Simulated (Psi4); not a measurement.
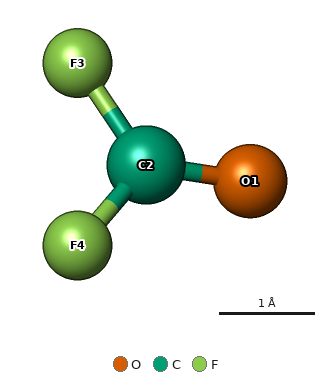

Fig. 1: The starting structure (ball-and-stick view, seen at a tilt; atoms are numbered from 1 in the order of the input).

## Run report: CF$_{2}$O, geometry relaxation

The run: geometry relaxation of CF$_{2}$O, SMILES O=C(F)F. Method and program: M06-2X/6-31+G*, RKS (Psi4 1.11).

The geometry comes from this level: PBE0-D4/def2-TZVP.

## Input (run_ase.py)
```python
import numpy as np
from ase.calculators.psi4 import Psi4
from ase import Atoms
from ase.optimize import LBFGS

mol = Atoms(['O', 'C', 'F', 'F'], positions=[
    [-1.242660, -0.157400, 0.153910],
    [-0.091830, -0.011630, 0.011370],
    [0.845490, -0.826670, 0.424670],
    [0.488990, 0.995700, -0.589960],
])
calc = Psi4(atoms=mol, method='m06-2x', basis='6-31+G*', memory='1600MB', num_threads=1, charge=0, multiplicity=1, label='psi4-calc')
mol.calc = calc

opt = LBFGS(mol)
done = opt.run(fmax=0.02, steps=40)
print('converged:', done)
for s, p in zip(mol.symbols, mol.positions):
    print(f'{s:2s} {p[0]:12.6f} {p[1]:12.6f} {p[2]:12.6f}')
```

Run on 1 thread of AMD EPYC (Zen 2), 12 GiB of memory available, shared host.

Command:
```bash
python run_ase.py
```

## The program's output
```
gradient() will perform analytic gradient computation.

   => Loading Basis Set <=

    Name: 6-31+G*
    Role: ORBITAL
    Keyword: BASIS

         ---------------------------------------------------------
                                   SCF
                              RKS Reference
                        1 Threads,   1525 MiB Core
         ---------------------------------------------------------

  ==> Geometry <==

    Molecular point group: c1
    Full point group: C1

    Geometry (in Angstrom), charge = 0, multiplicity = 1:

       Center              X                  Y                   Z               Mass
    ------------   -----------------  -----------------  -----------------  -----------------
         O           -1.315266063990    -0.166596993841     0.162905559540    15.994914619570
         C           -0.159404038289    -0.020190843596     0.019743373739    12.000000000000
         F            0.783080422791    -0.838881040325     0.434843696701    18.998403162730
         F            0.424937780551     0.991893627258    -0.584465797907    18.998403162730

  Running in c1 symmetry.

  Rotational constants: A =      0.39271  B =      0.39067  C =      0.19584 [cm^-1]
  Rotational constants: A =  11773.03248  B =  11712.08577  C =   5871.24002 [MHz]
  Nuclear repulsion =  119.565600383763709

  Charge       = 0
  Multiplicity = 1
  Electrons    = 32
  Nalpha       = 16
  Nbeta        = 16

  ==> Algorithm <==

  SCF Algorithm Type is DF.
  DIIS enabled.
  MOM disabled.
  Fractional occupation disabled.
  Guess Type is SAD.
  Energy threshold   = 1.00e-08
  Density threshold  = 1.00e-08
  Integral threshold = 1.00e-12

  ==> Primary Basis <==

  Basis Set: 6-31+G*
    Blend: 6-31+G*
    Number of shells: 32
    Number of basis functions: 76
    Number of Cartesian functions: 76
    Spherical Harmonics?: false
    Max angular momentum: 2

  ==> DFT Potential <==

   => LibXC <=

    Version 7.1.2

   => Composite Functional: M06-2X <=

    Deriv               =              1
    GGA                 =           TRUE
    Meta                =           TRUE

    Exchange Hybrid     =           TRUE
    MP2 Hybrid          =          FALSE

   => Exchange Functionals <=

    1.0000   XC_HYB_MGGA_X_M06_2X

   => Exact (HF) Exchange <=

    0.5400               HF

   => Correlation Functionals <=

    1.0000   XC_MGGA_C_M06_2X

   => LibXC Density Thresholds  <==

    XC_MGGA_C_M06_2X:  1.00E-12
    XC_HYB_MGGA_X_M06_2X:  1.00E-15

   => Molecular Quadrature <=

    Radial Scheme          =       TREUTLER
    Pruning Scheme         =           NONE
    Nuclear Scheme         =       TREUTLER

    Blocking Scheme        =         OCTREE
    BS radius alpha        =              1
    Pruning alpha          =              1
    Radial Points          =             75
    Spherical Points       =            302
    Total Points           =          88442
    Total Blocks           =            723
    Max Points             =            256
    Max Functions          =             75
    Weights Tolerance      =       1.00E-15

   => Loading Basis Set <=

    Name: (6-31+G* AUX)
    Role: JKFIT
    Keyword: DF_BASIS_SCF

  ==> Integral Setup <==

  DFHelper Memory: AOs need 0.020 GiB; user supplied 0.669 GiB.
  SCF_SUBTYPE=INCORE selected. In-core MEM_DF algorithm will be used.
  Using in-core AOs.

  ==> MemDFJK: Density-Fitted J/K Matrices <==

    J tasked:                   Yes
    K tasked:                   Yes
    wK tasked:                   No
    Memory [MiB]:               685
    Algorithm:                 Core
    Schwarz Cutoff:           1E-12
    Mask sparsity (%):       0.1039
    Fitting Condition:        1E-10

   => Auxiliary Basis Set <=

  Basis Set: (6-31+G* AUX)
    Blend: HEAVY-AUG-CC-PVDZ-JKFIT
    Number of shells: 112
    Number of basis functions: 404
    Number of Cartesian functions: 404
    Spherical Harmonics?: false
    Max angular momentum: 3

  Cached 100.0% of DFT collocation blocks in 0.448 [GiB].

  Minimum eigenvalue in the overlap matrix is 2.7655143663E-03.
  Reciprocal condition number of the overlap matrix is 3.1992776619E-04.
    Using symmetric orthogonalization.

  ==> Pre-Iterations <==

  SCF Guess: Superposition of Atomic Densities via on-the-fly atomic UHF (no occupation information).

   -------------------------
    Irrep   Nso     Nmo
   -------------------------
     A         76      76
   -------------------------
    Total      76      76
   -------------------------

  ==> Iterations <==

                           Total Energy        Delta E     RMS |[F,P]|

   @DF-RKS iter SAD:  -312.51488663759335   -3.12515e+02   0.00000e+00
   @DF-RKS iter   1:  -312.77673284183248   -2.61846e-01   8.17534e-03 DIIS/ADIIS
   @DF-RKS iter   2:  -312.61298572078385    1.63747e-01   1.22382e-02 DIIS/ADIIS
   @DF-RKS iter   3:  -312.91447942025400   -3.01494e-01   1.17406e-03 DIIS/ADIIS
   @DF-RKS iter   4:  -312.91677625962080   -2.29684e-03   4.38492e-04 DIIS/ADIIS
   @DF-RKS iter   5:  -312.91714185175647   -3.65592e-04   9.01211e-05 DIIS
   @DF-RKS iter   6:  -312.91716429639541   -2.24446e-05   2.85267e-05 DIIS
   @DF-RKS iter   7:  -312.91716702219202   -2.72580e-06   4.34267e-06 DIIS
   @DF-RKS iter   8:  -312.91716715073346   -1.28541e-07   5.61865e-07 DIIS
   @DF-RKS iter   9:  -312.91716715289311   -2.15965e-09   1.13432e-07 DIIS
   @DF-RKS iter  10:  -312.91716715295058   -5.74687e-11   1.48060e-08 DIIS
   @DF-RKS iter  11:  -312.91716715295144   -8.52651e-13   2.50712e-09 DIIS
  Energy and wave function converged.

  ==> Post-Iterations <==

   Electrons on quadrature grid:
      Ntotal   =   31.9999913007 ; deviation = -8.699e-06

    Orbital Energies [Eh]
    ---------------------

    Doubly Occupied:

       1A    -25.351787     2A    -25.351772     3A    -19.712759
       4A    -10.833526     5A     -1.497902     6A     -1.423315
       7A     -1.253726     8A     -0.808809     9A     -0.731368
      10A     -0.687311    11A     -0.660736    12A     -0.588527
      13A     -0.577119    14A     -0.568672    15A     -0.489290
      16A     -0.452764

    Virtual:

      17A      0.003344    18A      0.019211    19A      0.046290
      20A      0.050977    21A      0.052197    22A      0.175624
      23A      0.197491    24A      0.206237    25A      0.222526
      26A      0.235939    27A      0.254018    28A      0.302253
      29A      0.310967    30A      0.311219    31A      0.318257
      32A      0.331747    33A      0.347099    34A      0.363520
      35A      0.411466    36A      0.555915    37A      0.716021
      38A      0.796190    39A      0.849396    40A      1.014213
      41A      1.226655    42A      1.243276    43A      1.300460
      44A      1.314098    45A      1.387285    46A      1.446599
      47A      1.568519    48A      1.616265    49A      1.622016
      50A      1.640057    51A      1.661518    52A      1.677673
      53A      1.729112    54A      1.789340    55A      1.813789
      56A      1.820809    57A      1.821831    58A      1.867543
      59A      1.925583    60A      1.942526    61A      1.985215
      62A      2.074330    63A      2.123711    64A      2.186035
      65A      2.252493    66A      2.570878    67A      2.751858
      68A      2.938323    69A      3.076666    70A      3.126804
      71A      3.177477    72A      3.253542    73A      4.198266
      74A      4.503918    75A      5.225547    76A      5.367426

    Final Occupation by Irrep:
              A
    DOCC [    16 ]
    NA   [    16 ]
    NB   [    16 ]

  @DF-RKS Final Energy:  -312.91716715295144

   => Energetics <=

    Nuclear Repulsion Energy =            119.5656003837637087
    One-Electron Energy =                -669.1282476957441077
    Two-Electron Energy =                 253.3401207098317514
    DFT Exchange-Correlation Energy =     -16.6946405508027524
    Empirical Dispersion Energy =           0.0000000000000000
    VV10 Nonlocal Energy =                  0.0000000000000000
    Total Energy =                       -312.9171671529514356

Computation Completed

Properties will be evaluated at   0.000000,   0.000000,   0.000000 [a0]

Properties computed using the SCF density matrix

 Multipole Moments:

 ------------------------------------------------------------------------------------
     Multipole            Electronic (a.u.)      Nuclear  (a.u.)        Total (a.u.)
 ------------------------------------------------------------------------------------

 L = 1.  Multiply by 2.5417464519 to convert [e a0] to [Debye]
 Dipole X            :          1.5412429           -1.1459090            0.3953340
 Dipole Y            :          0.1952200           -0.1451456            0.0500744
 Dipole Z            :         -0.1908944            0.1419294           -0.0489650
 Magnitude           :                                                    0.4014897

 ------------------------------------------------------------------------------------

	total time  =          6 seconds =       0.10 minutes

         ------------------------------------------------------------
                                   SCF GRAD
         ------------------------------------------------------------

  ==> Geometry <==

    Molecular point group: c1
    Full point group: C1

    Geometry (in Angstrom), charge = 0, multiplicity = 1:

       Center              X                  Y                   Z               Mass
    ------------   -----------------  -----------------  -----------------  -----------------
         O           -1.315266063990    -0.166596993841     0.162905559540    15.994914619570
         C           -0.159404038289    -0.020190843596     0.019743373739    12.000000000000
         F            0.783080422791    -0.838881040325     0.434843696701    18.998403162730
         F            0.424937780551     0.991893627258    -0.584465797907    18.998403162730

  Nuclear repulsion =  119.565600383763709

  ==> Basis Set <==

  Basis Set: 6-31+G*
    Blend: 6-31+G*
    Number of shells: 32
    Number of basis functions: 76
    Number of Cartesian functions: 76
    Spherical Harmonics?: false
    Max angular momentum: 2

  ==> DFJKGrad: Density-Fitted SCF Gradients <==

    Gradient:                    1
    J tasked:                  Yes
    K tasked:                  Yes
    wK tasked:                  No
    Integrals threads:           1
    Memory [MiB]:             1144
    Schwarz Cutoff:          1E-12
    Fitting Condition:       1E-10

   => Auxiliary Basis Set <=

  Basis Set: (6-31+G* AUX)
    Blend: HEAVY-AUG-CC-PVDZ-JKFIT
    Number of shells: 112
    Number of basis functions: 404
    Number of Cartesian functions: 404
    Spherical Harmonics?: false
    Max angular momentum: 3

  ==> DFT Potential <==

   => LibXC <=

    Version 7.1.2

   => Composite Functional: M06-2X <=

    Deriv               =              1
    GGA                 =           TRUE
    Meta                =           TRUE

    Exchange Hybrid     =           TRUE
    MP2 Hybrid          =          FALSE

   => Exchange Functionals <=

    1.0000   XC_HYB_MGGA_X_M06_2X

   => Exact (HF) Exchange <=

    0.5400               HF

   => Correlation Functionals <=

    1.0000   XC_MGGA_C_M06_2X

   => LibXC Density Thresholds  <==

    XC_MGGA_C_M06_2X:  1.00E-12
    XC_HYB_MGGA_X_M06_2X:  1.00E-15

   => Molecular Quadrature <=

    Radial Scheme          =       TREUTLER
    Pruning Scheme         =           NONE
    Nuclear Scheme         =       TREUTLER

    Blocking Scheme        =         OCTREE
    BS radius alpha        =              1
    Pruning alpha          =              1
    Radial Points          =             75
    Spherical Points       =            302
    Total Points           =          88442
    Total Blocks           =            723
    Max Points             =            256
    Max Functions          =             75
    Weights Tolerance      =       1.00E-15

  -Total Gradient:
     Atom            X                  Y                   Z
    ------   -----------------  -----------------  -----------------
       1       -0.000222196912    -0.000028100439     0.000027499697
       2       -0.000098973524    -0.000012603193     0.000012275412
       3       -0.000132970604    -0.000005602980     0.000010105997
       4       -0.000128692093    -0.000027517950     0.000022307889

	total time  =          1 seconds =       0.02 minutes
```

## Standard output
```
Step     Time          Energy          fmax
LBFGS:    0 08:57:30    -8514.905605        0.630045
LBFGS:    1 08:57:37    -8514.907171        0.747820
LBFGS:    2 08:57:44    -8514.909508        0.245209
LBFGS:    3 08:57:51    -8514.909817        0.020105
LBFGS:    4 08:57:59    -8514.909829        0.011603
converged: True
O     -1.248219    -0.158104     0.154598
C     -0.092357    -0.011698     0.011436
F      0.850127    -0.830388     0.426537
F      0.491985     1.000386    -0.592773
```

## Trajectory as extended XYZ (Å, eV, eV/Å), 5 frames, from step=0 to step=4
```
4
Properties=species:S:1:pos:R:3:forces:R:3 step=0 energy=-8514.90567
O    -1.2427   -0.1574    0.1539   -0.6204  -0.0786   0.0768
C    -0.0918   -0.0116    0.0114    0.2042   0.0257  -0.0252
F     0.8455   -0.8267    0.4247    0.2760  -0.2373   0.1202
F     0.4890    0.9957   -0.5900    0.1722   0.2942  -0.1758
4
Properties=species:S:1:pos:R:3:forces:R:3 step=1 energy=-8514.90724
O    -1.2517   -0.1586    0.1550    0.6375   0.0808  -0.0790
C    -0.0891   -0.0113    0.0110   -0.7364  -0.0932   0.0912
F     0.8492   -0.8301    0.4264    0.0758  -0.0418   0.0198
F     0.4912    0.9999   -0.5924    0.0561   0.0585  -0.0361
4
Properties=species:S:1:pos:R:3:forces:R:3 step=2 energy=-8514.90958
O    -1.2497   -0.1583    0.1548   -0.0635  -0.0080   0.0079
C    -0.0951   -0.0120    0.0118    0.2414   0.0307  -0.0299
F     0.8505   -0.8316    0.4272   -0.0922   0.0775  -0.0391
F     0.4919    1.0016   -0.5935   -0.0582  -0.0965   0.0578
4
Properties=species:S:1:pos:R:3:forces:R:3 step=3 energy=-8514.90989
O    -1.2487   -0.1582    0.1547   -0.0113  -0.0014   0.0014
C    -0.0931   -0.0118    0.0115    0.0112   0.0014  -0.0014
F     0.8492   -0.8303    0.4265    0.0173  -0.0093   0.0044
F     0.4912    1.0001   -0.5926    0.0129   0.0131  -0.0081
4
Properties=species:S:1:pos:R:3:forces:R:3 step=4 energy=-8514.90990
O    -1.2490   -0.1582    0.1547    0.0114   0.0014  -0.0014
C    -0.0931   -0.0118    0.0115    0.0051   0.0006  -0.0006
F     0.8494   -0.8305    0.4266    0.0068   0.0003  -0.0005
F     0.4912    1.0003   -0.5927    0.0066   0.0014  -0.0011
```

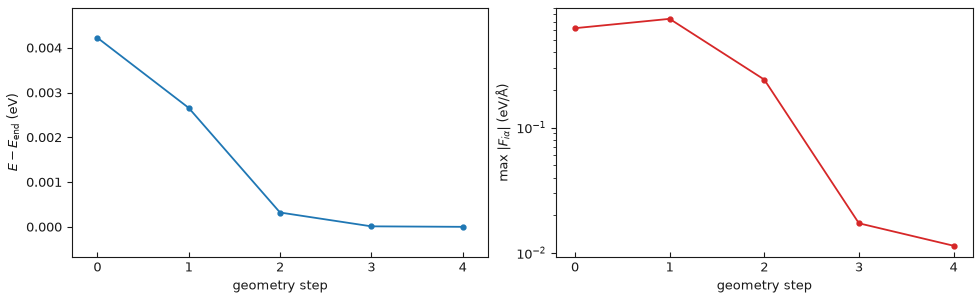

Fig. 2: Progress of the relaxation, step by step (steps are counted from 0). The largest moves after the best rigid fit, 0.006 Å, are those of O1, F3 and F4. Largest moves by element: O 0.006 Å, F 0.006 Å, C 0.001 Å. Among the contacts that change: C2–F3 1.309 → 1.316 Å, O1–C2 1.169 → 1.174 Å. The energy falls by 0.004 eV in 4 geometry steps. The largest force component goes from 0.62 to 0.011 eV/Å. (Atoms are counted from 1 in the order of the input.)

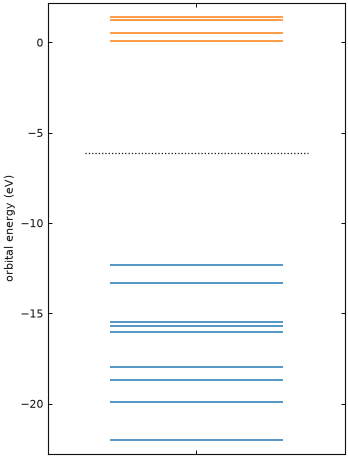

Fig. 3: Orbital energies near the frontier; the dotted line parts filled from empty levels, and levels within 0.02 eV of each other stand side by side. Highest filled −12.32 eV, lowest empty 0.09 eV, 12.41 eV apart.

## Key numbers

- outcome: converged
- total energy: −312.917167 hartree
- basis functions: 76
- HOMO: −12.32 eV
- LUMO: 0.09 eV
- dipole moment: 1.02 D
- wall time: 38 s
- peak memory: 0.75 GiB
